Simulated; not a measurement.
```yaml
atoms:
  - { symbol: B, position_ang: [-1.5742, -0.1562, -0.1115] }
  - { symbol: Cl, position_ang: [-0.2766, 0.4391, 1.0950] }
  - { symbol: Sn, position_ang: [0.1225, 1.0374, -1.6059] }
  - { symbol: H, position_ang: [1.4072, -0.2050, -1.6378] }
  - { symbol: H, position_ang: [-1.4553, -1.3016, -0.4513] }
  - { symbol: H, position_ang: [-2.5838, 0.4896, -0.1232] }
```

Geometry: B3LYP-D3(BJ)/def2-SVP; core potentials replace the inner electrons of Sn.

All numbers below come from isolated molecule in a Gaussian basis; Kohn-Sham density functional theory, functional PBE0.

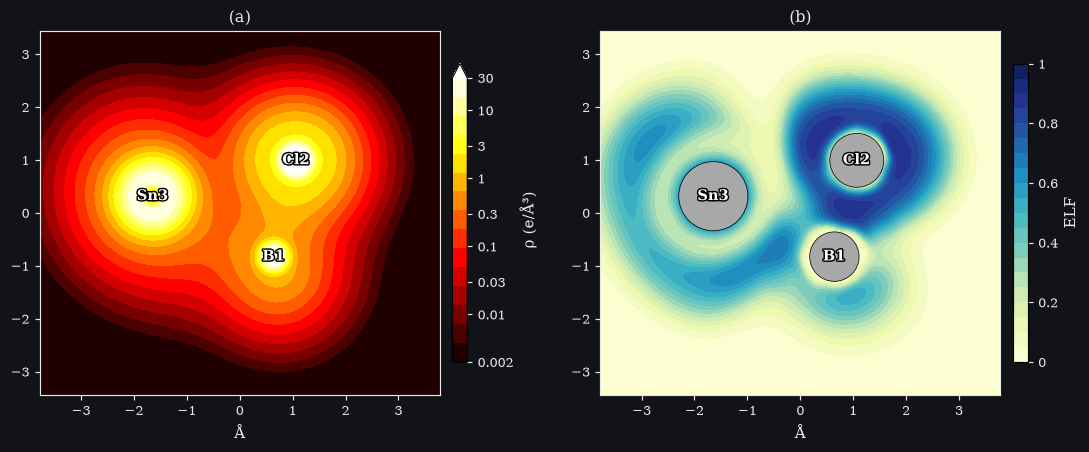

BClH3Sn (doublet). (a) electron density; (b) electron localisation function on the plane of atoms B1, Sn3 and Cl2. Grey discs cover the atomic cores in the ELF map.

**Read the bonding off the picture.**

- The section cuts through B, Cl and Sn sites.
- B–Cl (1.87 Å): ρ is about 1.1 e/Å³ halfway; the ELF peaks at about 0.90 between the atoms: a shared but strongly polarised pair.
- Sn–B (2.56 Å): ρ is about 0.32 e/Å³ halfway; the ELF peaks at about 0.60 in the valence shell of B, 1.0 Å from its nucleus, and is about 0.45 at the midpoint.
- Sn–Cl (2.80 Å): the density is about 0.24 e/Å³ at the midpoint; the ELF peaks at about 0.80 in the valence shell of Cl, 0.8 Å from its nucleus, and drops to about 0.15 between the two atoms.
- The ELF also peaks beside Cl2, away from the bonds: non-bonding electrons, paired or unpaired.

Time and hardware: the run behind this (6 atoms in its input) took 26 s (wall time) on one thread of AMD EPYC (Zen 3). Launch command: `dft run input.yaml --threads 1 --pin off --max-ram 2610MiB --events-out events.jsonl --progress --plain --runs-dir runs`. The host was shared, and the program was a development build.
